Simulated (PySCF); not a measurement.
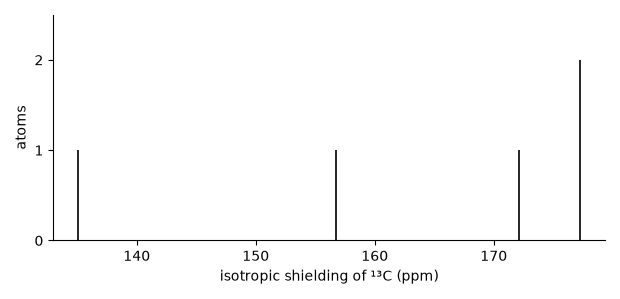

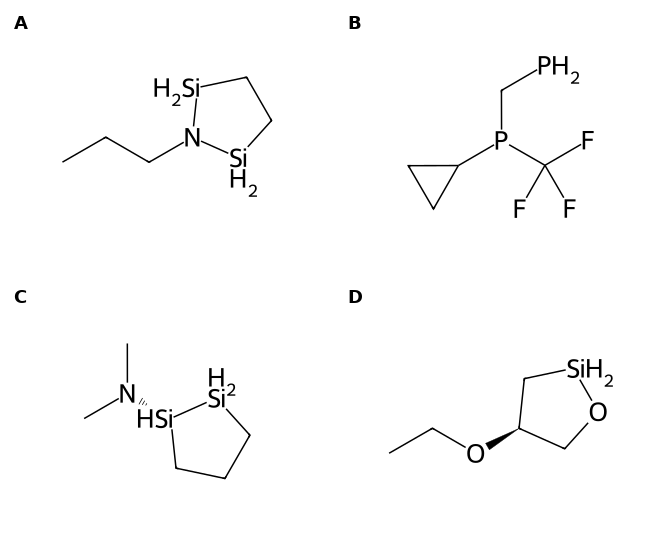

The sticks are computed shieldings of one of the molecules, for one fixed geometry (PBE0-D3(BJ)/def2-SVP) with near-equal lines merged to their mean. Low shielding means a high chemical shift. Method: GIAO PBE0/pcSseg-1 NMR shielding, non-relativistic, IEF-PCM chloroform (PySCF 2.14.0).

> Which molecule gives this pattern?

A, `CCCN1[SiH2]CC[SiH2]1`. Its 5 C atoms give lines at 135.1, 156.7, 172.2, 177.3 (2 atoms) ppm.

Time and hardware: 4 timed runs behind this (PBE0/pcSseg-1 NMR shielding; inputs of 19 to 23 atoms) took 36 to 47 s of wall time each, on one thread of Arm Neoverse V1 or Intel Xeon 6975P-C. The hosts were shared with other jobs.
